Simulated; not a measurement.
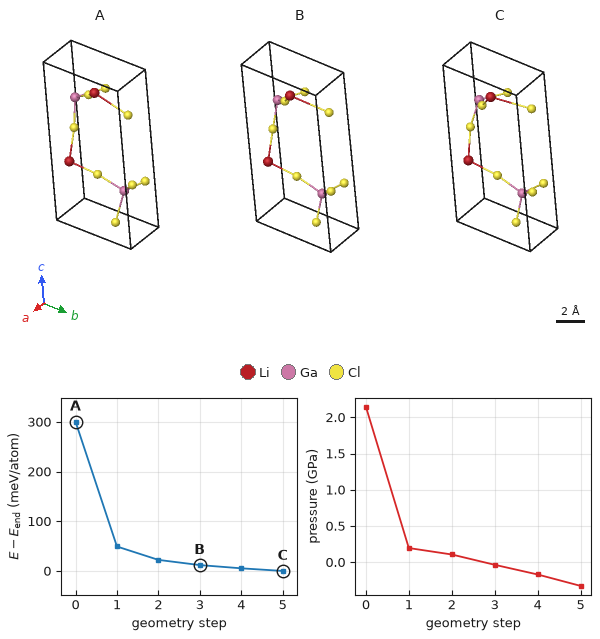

Frames of a relaxation of solid LiGaCl₄ (a generated structure, set up in P1) (coarse preliminary run), marked on the history of the run. Style: ball-and-stick. Shown: the cell of the calculation, reduced to other axes, slightly off an axis. Lengths and directions refer to the drawn axes.

All numbers below come from DFT PBE, scalar-relativistic, plane waves, PAW.

Input file:
```yaml
crystal:
  lattice:
    - [0.0252604269, 5.4916223672, 5.2233627554]
    - [5.2191010906, 5.4539470144, 0.0629357797]
    - [-5.2830749837, 10.9089321421, -5.1743105901]
  atoms:
    - { symbol: Li, position: [0.1214601779, 0.0982502006, 0.6349740477] }
    - { symbol: Li, position: [0.6581828489, 0.6410081938, 0.1173311491] }
    - { symbol: Ga, position: [0.7408648508, 0.7503286044, 0.7446610754] }
    - { symbol: Ga, position: [0.276033732, 0.268095943, 0.2496273392] }
    - { symbol: Cl, position: [0.4606139135, 0.9081665382, 0.6982124497] }
    - { symbol: Cl, position: [0.9487400313, 0.3748302715, 0.1946782584] }
    - { symbol: Cl, position: [0.6530182666, 0.7446593136, 0.9489260575] }
    - { symbol: Cl, position: [0.1610701543, 0.2171844345, 0.4350577375] }
    - { symbol: Cl, position: [0.9302925806, 0.4788980933, 0.6622116642] }
    - { symbol: Cl, position: [0.4381691165, 0.9474442613, 0.178756016] }
    - { symbol: Cl, position: [0.9438443733, 0.9121484967, 0.6763659032] }
    - { symbol: Cl, position: [0.4177099543, 0.4089856489, 0.2091983021] }
basis:
  ecutwfc: 420
kpoints:
  mp_grid: { grid: [3, 3, 3] }
hamiltonian:
  xc: pbe
scf:
  occupations: { method: gaussian, width: 0.1 }
  lower_state_search: "off"
output:
  forces: true
  stress: true
  eigenvalues: true
relax:
  adjacent_minimum: "off"
  f_tol: 0.025
  max_steps: 60
  cell: { stress_tol: 0.25 }
```

Launched with:
```bash
dft run input.yaml --threads 1 --pin off --max-ram 2560MiB --backend cpu --events-out ev --progress --plain --runs-dir out
```

> What happens along the run?

The run was cut off at its time limit before the relaxation converged, so the last structure is only a point on the way. The energy falls by 301 meV per atom in 5 geometry steps. The largest force component goes from 10 to 0.19 eV/Å. Pressure: 2.15 GPa at the start and −0.33 GPa at the end. The atom that moves furthest relative to the cell is Cl12 (0.78 Å roughly along [−3 1 2]). Largest moves by element: Cl 0.78 Å, Ga 0.33 Å, Li 0.24 Å. The volume changes by −1.1 %, with a 7.322 → 7.388 Å (+0.9 %), b 7.549 → 7.551 Å (0.0 %), c 12.870 → 12.701 Å (−1.3 %), α 89.3° → 90.0°, β 74.1° → 74.8°, γ 61.3° → 60.3°. Among the contacts that change: Ga4–Cl12 1.746 → 2.187 Å, Ga3–Cl7 2.544 → 2.210 Å, Li2–Cl7 2.112 → 2.380 Å, Ga4–Cl6 2.451 → 2.239 Å. Among the angles between lasting bonds that change: Cl6–Ga4–Cl10 88.2° → 106.0°, Cl7–Li2–Cl10 100.9° → 117.4°, Li1–Cl9–Ga3 159.5° → 175.7°. The space group stays P1 (No. 1). From step 0 to 3: Cl12 moves most (0.49 Å), volume +0.7 %, energy −289 meV per atom. From step 3 to 5: Cl10 moves most (0.39 Å), volume −1.9 %, energy −11.8 meV per atom.

```csv
step,"E − E(0), meV/atom","largest force component, eV/Å","pressure, GPa","volume, Å³/atom"
0,0.00,10.3591,2.15,49.470
1,-251.31,2.2072,0.20,49.479
2,-278.25,0.7543,0.11,49.854
3,-288.73,0.3281,-0.04,49.832
4,-295.21,0.2091,-0.17,49.436
5,-300.52,0.1943,-0.33,48.902
```

Timing: the PBE cell relaxation behind this (12 atoms in its input) was stopped at its time limit after 6.9 min of wall time on one thread of Arm Neoverse V1, with a peak memory of 0.83 GiB. The host was shared, and the program was a development build.
